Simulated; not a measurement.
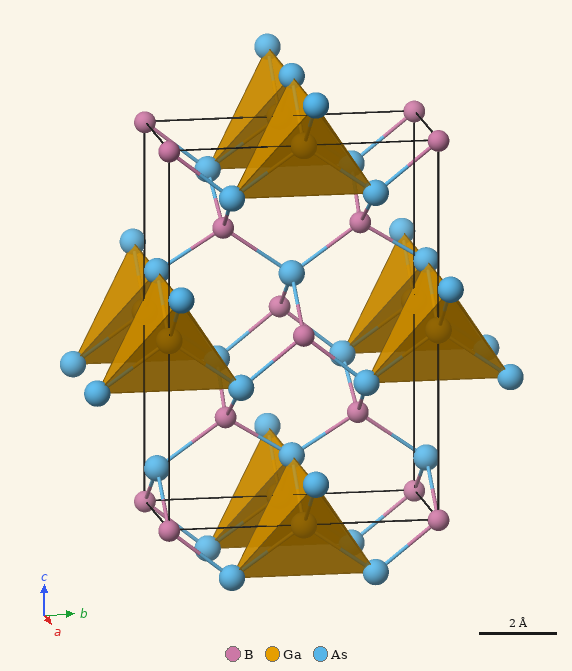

The image is a polyhedral drawing of a crystal, viewed slightly off an axis. Lines trace the edges of the conventional unit cell. A few atoms beyond the faces are included.

GaB₃As₄, space group Amm2 (No. 38), a = 3.531 Å, b = 7.119 Å, c = 10.112 Å, α = 90.00°, β = 90.00°, γ = 90.00°. Starting structure: a structure type filled with these elements by a generator (whether the compound takes this form wasn't checked). Earlier steps of the study may have refined or changed the cell and positions. It was run through an electronic-structure code as a DFT input.

This one geometry was computed with an electronic-structure code (DFT, plane waves, PAW) at five levels of theory: HSE06, PBE, r2SCAN, PBE0 and PBE with spin-orbit coupling. It was relaxed beforehand with r2SCAN.

### Which level gives the highest pressure at this volume, and what does that say about its equilibrium volume?

Highest: PBE (2.3 GPa) and PBE with spin-orbit coupling (2.3 GPa), which points to the largest equilibrium volume. Lowest, with the smallest volume: HSE06 (-0.4 GPa) and PBE0 (-0.5 GPa). Levels within 0.5 GPa of each other can't be told apart.

### How does the band gap change with the level of theory?

PBE with spin-orbit coupling: a gap of 0.33 eV, indirect; PBE: a gap of 0.36 eV, indirect; r2SCAN: a gap of 0.61 eV, indirect; HSE06: a gap of 1.05 eV, indirect; PBE0: a gap of 1.72 eV, indirect.

### Collect the results in a table.

| level | cutoff (eV) | k-mesh of the run's cell | gap (eV) | pressure (GPa) |
| --- | --- | --- | --- | --- |
| HSE06 | 420 | 4×4×4 | 1.05 | -0.4 |
| PBE | 420 | 8×4×4 | 0.36 | 2.3 |
| r2SCAN | 500 | 8×4×4 | 0.61 | 0.0 |
| PBE0 | 420 | 4×4×4 | 1.72 | -0.5 |
| PBE with spin-orbit coupling | 420 | 8×4×4 | 0.33 | 2.3 |

Gaps are taken on the k-mesh, the band path or extra points of each run.

Time and hardware: 5 timed runs behind this (inputs of 8 atoms) took 28 s to 7.5 min of wall time each (median 75 s), on 4 threads of Intel Xeon at 2.5 GHz (Skylake/Cascade Lake). Of these: r2SCAN single point, 28 s; PBE band structure, 30 s; PBE0 single point, 7.2 min; HSE06 single point, 7.5 min. Launch command: `dft run input.yaml --threads 4 --pin off --max-ram 6451MiB --backend cpu --events-out ev --progress --plain --runs-dir out`. This isn't a like-for-like benchmark. The hosts were shared with other jobs. The program was a development build.
